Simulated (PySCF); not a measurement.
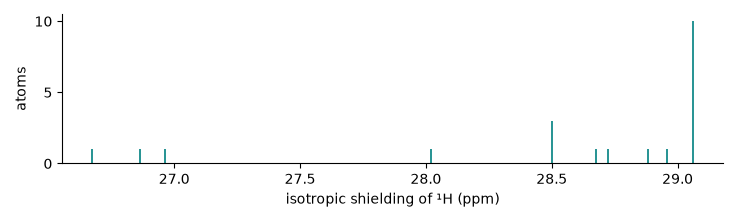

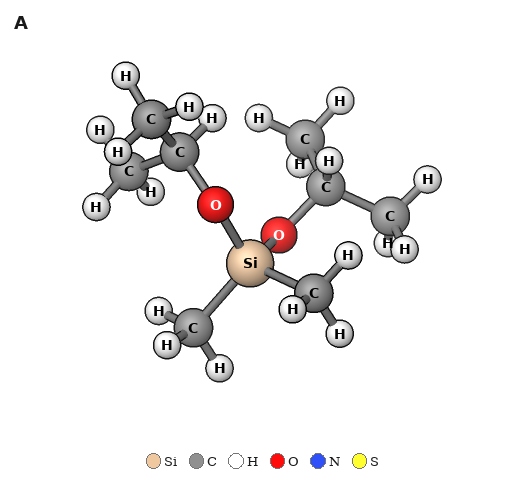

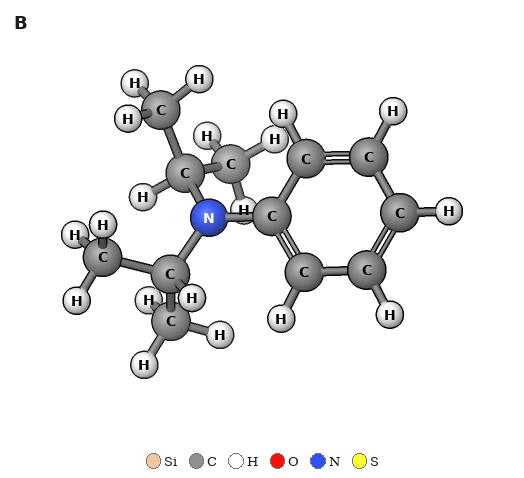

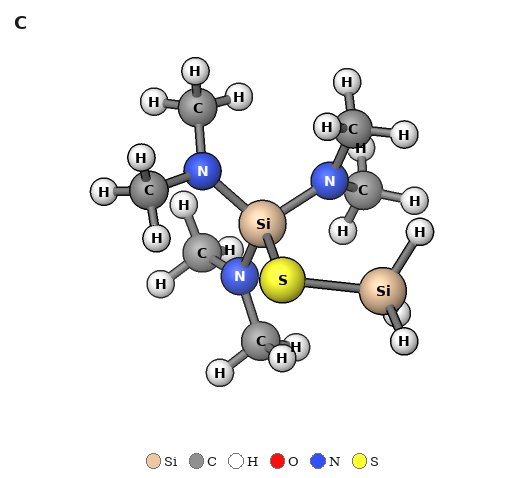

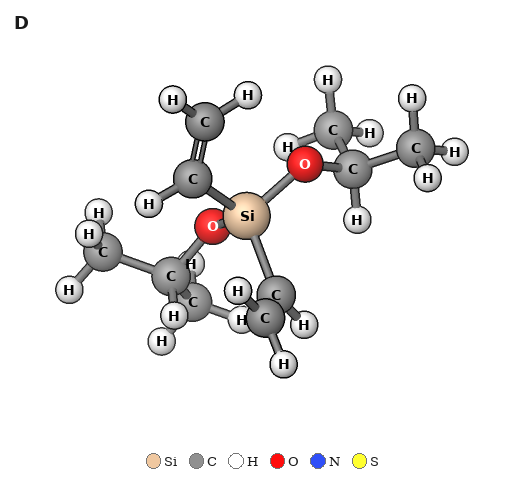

The sticks are computed shieldings of one of the molecules, for one fixed geometry (PBE0-D3(BJ)/def2-SVP) with near-equal lines merged to their mean. Low shielding means a high chemical shift. Method: GIAO PBE0/pcSseg-1 NMR shielding, non-relativistic, gas phase (PySCF 2.14.0).

Which molecule gives this pattern?

C, `CN(C)[Si](S[SiH3])(N(C)C)N(C)C`. Its 21 H atoms give lines at 26.67, 26.87, 26.96, 28.02, 28.50 (3 atoms), 28.68, 28.72, 28.88, 28.96, 29.06 (10 atoms) ppm.

Cost: 4 timed runs behind this (PBE0/pcSseg-1 NMR shielding; inputs of 31 to 33 atoms) took 52 s to 2.7 min of wall time each, on 2 threads of various AMD EPYC and Intel Xeon processors. The hosts were shared, so the times are rough.
